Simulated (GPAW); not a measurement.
# Magnetic state of Fe2 Cr1 Fe2 001 from several starts, part 2 of 2

A self-consistent run ends on one state, which hangs on the start. Several orders of Fe2 Cr1 Fe2 001 are started in GPAW and their energies compared.

GPAW 26.7.0; PBE; plane waves with GPAW's PAW setups, scalar-relativistic.

So far. Step 2 (Start 1: ferro ++++): After 66 cycles the largest moment stands at 2.92 μB.

### 3. Run 2 (antiferro ++--)

Another pattern of signs weighs the neighbour shells otherwise.

order2.py reads:

```python
import json
import numpy as np
from ase import Atoms
from ase.parallel import paropen, parprint
from gpaw import GPAW

atoms = Atoms(['Fe', 'Fe', 'Cr', 'Fe', 'Fe'],
    cell=[[2.884, 0.0, 0.0],
         [0.0, 2.884, 0.0],
         [0.0, 0.0, 17.6989]],
    scaled_positions=[[0.0, 0.0, 0.339005],
         [0.5, 0.5, 0.419163],
         [0.0, 0.0, 0.5],
         [0.5, 0.5, 0.580837],
         [0.0, 0.0, 0.660995]],
    pbc=True,
    magmoms=[2.6, 2.6, 0.0, -2.6, -2.6])
atoms.calc = GPAW(mode={'name': 'pw', 'ecut': 450},
    xc='PBE',
    kpts={'size': (20, 20, 1), 'gamma': True},
    occupations={'name': 'fermi-dirac', 'width': 0.05},
    convergence={'density': 1e-05, 'energy': 1e-05},
    maxiter=250,
    mixer={'name': 'pulay', 'beta': 0.03, 'nmaxold': 8, 'weight': 100},
    symmetry={'tolerance': 1e-4},
    txt='order2.txt')
e = atoms.get_potential_energy(force_consistent=True)
res = {'free_energy': e, 'energy_sigma0': atoms.get_potential_energy(), 'fermi_energy': atoms.calc.get_fermi_level()}
res['moments'] = atoms.get_magnetic_moments().tolist()
res['total'] = atoms.get_magnetic_moment()
parprint('site moments (muB):', np.round(res['moments'], 3))
parprint(f"total moment: {res['total']:.3f} muB")
parprint(f'free energy: {e:.6f} eV')
atoms.calc.write('order2.gpw')
with paropen('results.json', 'w') as f:
    json.dump(res, f)
```

Command:

```sh
$ OMP_NUM_THREADS=1 mpirun -n 4 gpaw python order2.py > order2.log
```

Numbers of over 12 decimals in the logs are rounded to 6 here.

Log:

```text
site moments (muB): [ 2.915  1.908 -0.    -1.908 -2.915]
total moment: -0.000 muB
free energy: -42.353668 eV

--- order2.txt ---
Input parameters:
  mode=PW(ecut=450),
  convergence={'density': 1e-05, 'energy': 1e-05},
  kpts=MonkhorstPack(size=(20, 20, 1), gamma=True),
  maxiter=250,
  mixer=Pulay(name='pulay', nmaxold=8, beta=0.03, weight=100, sigma=0.015, g_ss=None),
  occupations=Occupations(name='fermi-dirac', width=0.05),
  symmetry=Symmetry(tolerance=0.0001),
  xc=XC(name='PBE')

Diagonalizing LCAO Hamiltonian
Converting LCAO to pw mode
   .------.
  /|      |
 * |      |
 | |      |
 | |      |
 | |      |
 | |      |
 | |      |
 | |      |
 Fe|      |
 | |  Fe  |
 | |      |
 | |      |
 Cr|      |
 | |  Fe  |
 | |      |
 | |      |
 Fe|      |
 | |      |
 | |      |
 | |      |
 | |      |
 | .------.
 |/      /
 *------*

Atoms  # Å, Bohr magnetons
|   | symbol |        x |        y |         z |    initial magnetic moments |
|---|--------|----------|----------|-----------|-----------------------------|
| 0 |     Fe | 0.000000 | 0.000000 |  6.000016 | ( 0.0000,  0.0000,  2.6000) |
| 1 |     Fe | 1.442000 | 1.442000 |  7.418724 | ( 0.0000,  0.0000,  2.6000) |
| 2 |     Cr | 0.000000 | 0.000000 |  8.849450 | ( 0.0000,  0.0000,  0.0000) |
| 3 |     Fe | 1.442000 | 1.442000 | 10.280176 | ( 0.0000,  0.0000, -2.6000) |
| 4 |     Fe | 0.000000 | 0.000000 | 11.698884 | ( 0.0000,  0.0000, -2.6000) |

Unit cell  # Å
| periodic |        x |        y |         z |   lengths |    angles |
|----------|----------|----------|-----------|-----------|-----------|
|      yes | 2.884000 | 0.000000 |  0.000000 |  2.884000 | 90.000000 |
|      yes | 0.000000 | 2.884000 |  0.000000 |  2.884000 | 90.000000 |
|      yes | 0.000000 | 0.000000 | 17.698900 | 17.698900 | 90.000000 |

Number of symmetries: 8

BZ-sampling:
  Number of BZ points: 400
  Number of IBZ points: 66

  Monkhorst-Pack size: [20, 20, 1]
  Monkhorst-Pack shift: [0.025, 0.025, 0.0]

Plane wave coefficients: 3228
Cutoff: 450.000000 eV

Spin-components: 2 (collinear spins)
Bands:           27
Projectors:      30
Spin-degeneracy: 1
Datatype:        complex128

Parallelization:
  kpt:    4
  domain: 1
  band:   1

Density:
  Valence electrons: 38.0
  Components: 2
  Grid points: [15 15 90]
  Charge: 0.0  # |e|

Potential:
  Grid points: [15 15 90]

[... setups left out ...]
Reference energy: -167060.195849  # eV

eigensolver:
  PPCG
  Converge bands: occupied
  niter=2

density mixing:
  Pulay-Mixer
  Linear mixing parameters: 0.03
  Old densities: 8
  Fourier metric: weight=100, sigma=0.015

occupation numbers:
  Fermi-Dirac:
    width: 0.0500  # eV

poisson solver:
  ecut: 3600.000000  # eV

xc functional:
  name: PBE with 2 nearest neighbor stencil

convergence criteria:
- Maximum integral of absolute [dens]ity change: 1e-05 electrons / valence electron
- Maximum [total energy] change in last 3 cyles: 1e-05 eV / valence electron
- Maximum integral of absolute [eigenst]ate change: 4e-08 eV^2 / valence electron
maximum number of iterations: 250

SCF iterations
|iter     |      energy | eigst |  dens |  magmom |
|---------|-------------|-------|-------|---------|
|iter:   1|       0s |  -51.191263 | +0.40 |       |  +0.0000|
|iter:   2|       5s |  -46.684767 | -0.56 | -0.52 |  -0.0000|
|iter:   3|       9s |  -44.203767 | +0.08 | -0.61 |  +0.0000|
|iter:   4|      13s |  -44.339733 | -0.71 | -0.74 |  -0.0000|
|iter:   5|      17s |  -45.316992 | -1.13 | -0.76 |  -0.0000|
|iter:   6|      21s |  -42.435107 | -0.42 | -0.71 |  -0.0000|
|iter:   7|      25s |  -42.425812 | -1.82 | -0.96 |  +0.0000|
|iter:   8|      29s |  -42.296272 | -2.31 | -1.00 |  -0.0000|
|iter:   9|      33s |  -42.174988 | -1.96 | -1.04 |  +0.0000|
|iter:  10|      37s |  -42.369798 | -0.94 | -1.12 |  -0.0000|
[... 35 iterations left out ...]
|iter:  46|     182s |  -42.326016c| -7.22 | -4.32 |  -0.0000|
|iter:  47|     184s |  -42.326016c| -8.10c| -4.60 |  -0.0000|
|iter:  48|     186s |  -42.326016c| -8.53c| -4.63 |  -0.0000|
|iter:  49|     188s |  -42.326016c| -7.78c| -4.66 |  -0.0000|
|iter:  50|     189s |  -42.326016c| -8.05c| -4.90 |  -0.0000|
|iter:  51|     191s |  -42.326016c| -8.47c| -4.95 |  -0.0000|
|iter:  52|     193s |  -42.326016c| -8.65c| -4.95 |  -0.0000|
|iter:  53|     195s |  -42.326016c| -9.00c| -4.96 |  -0.0000|
|iter:  54|     197s |  -42.326016c| -8.83c| -4.99 |  -0.0000|
|iter:  55|     199s |  -42.326016c| -9.15c| -5.04c|  -0.0000|

Converged in 55 steps
Energy contributions relative to reference atoms: (reference = -167060.195849)

Energy contributions:
  Kinetic:           4.478605
  Coulomb:          -7.482952
  Zero:              0.738891
  External:          0.000000
  Xc:              -40.032909
  Entropy:          -0.055303
  Spinorbit:         0.000000
  ----------------------------
  Free energy:     -42.353668
  Extrapolated:    -42.326016

dipole moment: (-21.143895, -21.143895, -0.000253)  # |e|*Ang

Total magnetic moment: (0.000000, 0.000000, -0.000006)

Local magnetic moments
|        x |        y |         z |
|----------|----------|-----------|
| 0.000000 | 0.000000 |  2.915192 |  # Fe   0
| 0.000000 | 0.000000 |  1.908051 |  # Fe   1
| 0.000000 | 0.000000 | -0.000008 |  # Cr   2
| 0.000000 | 0.000000 | -1.908048 |  # Fe   3
| 0.000000 | 0.000000 | -2.915192 |  # Fe   4

Fermi level: 2.008
Eigenvalues  # (at kpt = [-0.000, -0.000, 0.000])
| band index |      eig [eV] | occ [0-1] |      eig [eV] | occ [0-1] |
|------------|---------------|-----------|---------------|-----------|
|          0 |        -5.723 |     1.000 |        -5.723 |     1.000 |
|        ... |               |           |               |           |
|         11 |        -0.054 |     1.000 |        -0.054 |     1.000 |
|         12 |         0.477 |     1.000 |         0.477 |     1.000 |
|         13 |         0.477 |     1.000 |         0.477 |     1.000 |
|         14 |         0.897 |     1.000 |         0.897 |     1.000 |
|         15 |         1.109 |     1.000 |         1.109 |     1.000 |
|         16 |         1.376 |     1.000 |         1.376 |     1.000 |
|         17 |         1.376 |     1.000 |         1.376 |     1.000 |
|         18 |         1.775 |     0.990 |         1.775 |     0.990 |
|         19 |         2.077 |     0.201 |         2.077 |     0.201 |
|         20 |         2.178 |     0.032 |         2.178 |     0.032 |
|         21 |         2.179 |     0.032 |         2.179 |     0.032 |
|         22 |         2.179 |     0.032 |         2.179 |     0.032 |
|         23 |         2.682 |     0.000 |         2.682 |     0.000 |
|         24 |         2.974 |     0.000 |         2.974 |     0.000 |
|         25 |         3.369 |     0.000 |         3.369 |     0.000 |
|         26 |         3.369 |     0.000 |         3.369 |     0.000 |

No gap
No difference between direct/indirect transitions
```

The job ended after 3.5 min (4 MPI ranks of Arm Neoverse V1, shared host; peak memory 0.99 GiB).

Spin moment in the augmentation sphere by atom:

| atom | spin moment in the augmentation sphere (μB) |
| --- | --- |
| Fe1 | 2.92 |
| Fe2 | 1.91 |
| Cr3 | 0.00 |
| Fe4 | -1.91 |
| Fe5 | -2.92 |

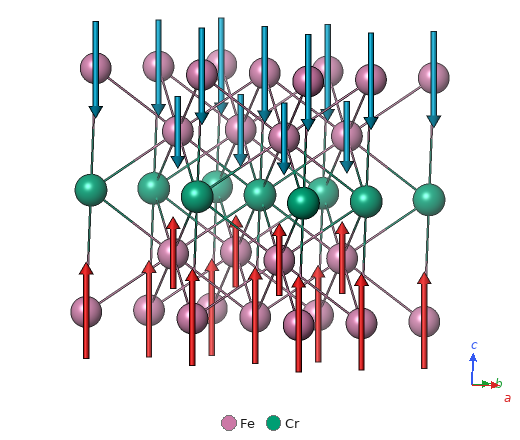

Spin moment in the augmentation sphere as arrows, the longest 2.92 μB. Up and down stand for the sign. Arrows give size and sign along the axis of quantisation, drawn up and down the page. The two directions have two colours. 2×2×1 cells are drawn. Some periodic images of atoms are drawn too.

Numbers from this step:

| Property | Result |
| --- | --- |
| magnetization | 0 μB |
| final state | antiferromagnetic |

It lies 5.09 meV a seeded atom under the first start, and its largest moment is 2.92 μB against 2.92 μB.

### 4. Run 3 (no spin polarisation)

A run without seeds gives the energy of the state without moments.

nospin.py is the script of step 3 with these lines changed:

```diff
@@ -15,4 +15,3 @@
          [0.0, 0.0, 0.660995]],
-    pbc=True,
-    magmoms=[2.6, 2.6, 0.0, -2.6, -2.6])
+    pbc=True)
 atoms.calc = GPAW(mode={'name': 'pw', 'ecut': 450},
@@ -25,11 +24,7 @@
     symmetry={'tolerance': 1e-4},
-    txt='order2.txt')
+    txt='nospin.txt')
 e = atoms.get_potential_energy(force_consistent=True)
 res = {'free_energy': e, 'energy_sigma0': atoms.get_potential_energy(), 'fermi_energy': atoms.calc.get_fermi_level()}
-res['moments'] = atoms.get_magnetic_moments().tolist()
-res['total'] = atoms.get_magnetic_moment()
-parprint('site moments (muB):', np.round(res['moments'], 3))
-parprint(f"total moment: {res['total']:.3f} muB")
 parprint(f'free energy: {e:.6f} eV')
-atoms.calc.write('order2.gpw')
+atoms.calc.write('nospin.gpw')
 with paropen('results.json', 'w') as f:
```

Command:

```sh
$ OMP_NUM_THREADS=1 mpirun -n 4 gpaw python nospin.py > nospin.log
```

Log:

```text
free energy: -39.671607 eV

--- nospin.txt ---
Input parameters:
  mode=PW(ecut=450),
  convergence={'density': 1e-05, 'energy': 1e-05},
  kpts=MonkhorstPack(size=(20, 20, 1), gamma=True),
  maxiter=250,
  mixer=Pulay(name='pulay', nmaxold=8, beta=0.03, weight=100, sigma=0.015, g_ss=None),
  occupations=Occupations(name='fermi-dirac', width=0.05),
  symmetry=Symmetry(tolerance=0.0001),
  xc=XC(name='PBE')

[...]
|          0 |        -6.125 |     2.000 |
|        ... |               |           |
|         13 |         0.534 |     2.000 |
|         14 |         0.601 |     2.000 |
|         15 |         0.901 |     2.000 |
|         16 |         0.901 |     2.000 |
[...]
|         23 |         1.900 |     0.000 |
|         24 |         2.049 |     0.000 |
|         25 |         2.403 |     0.000 |
|         26 |         2.403 |     0.000 |

No gap
No difference between direct/indirect transitions

[key lines of the parts left out:]
Free energy:     -39.671607
Converged in 34 steps
dipole moment: (-21.149523, -21.149523, -0.000252)  # |e|*Ang
Fermi level: 1.434
```

Run time: 73 s. Hardware: 4 MPI ranks; peak memory 0.83 GiB.

Read from the output:

```
final state : non-magnetic (no spin polarisation)
```

It lies 665 meV a seeded atom over the first start.

### 5. Energies of the orders

These are free energies at a smearing of 0.05 eV, so its entropy term is in the differences. They are divided by the number of seeded atoms, so that cells of unlike size compare.

Orders:

| start | final state | typed order kept | energy over the lowest (meV a seeded atom) | largest site moment (μB) | net moment (μB a primitive cell) | mesh matched | CPU time (s) |
| --- | --- | --- | --- | --- | --- | --- | --- |
| ferro ++++ | ferrimagnetic | yes | 5.089 | 2.918 | 9.287 | yes | 1304 |
| antiferro ++-- | antiferromagnetic | yes | 0 | 2.915 | 0 | yes | 828.3 |
| no spin polarisation | non-magnetic | - | 670.5 | 0 | 0 | yes | 291.4 |

### 6. Results

| Property | Result |
| --- | --- |
| lowest state found | antiferromagnetic (typed antiferro ++--) |
| largest site moment | 2.92 μB |
| next state | ferrimagnetic, 5.09 meV a seeded atom higher |
| energy gained by spin polarisation | 671 meV a seeded atom |

What this shows: The lowest state found is antiferromagnetic, reached from the start antiferro ++--, with moments up to 2.92 μB. The next state costs 5.1 meV a seeded atom. Only 3 starts are shown; other collinear patterns, canted and longer-period orders are not.

[Logs and program files are shortened in this print: banners, set-up blocks, solver, clock and traceback lines can be left out without a mark of their own.]

[Logs are printed without paths, hosts, clocks, repeated set-up lines and the standing remarks that a program may print on its own settings, such as how far it seeks lower states.]

[Hosts, paths, dates, database ids (printed as entryN), source tags and the programs' standing remarks are cut or masked in the printed files.]

[Where a cell is said to come from a database of computed structures, the database is the Materials Project.]
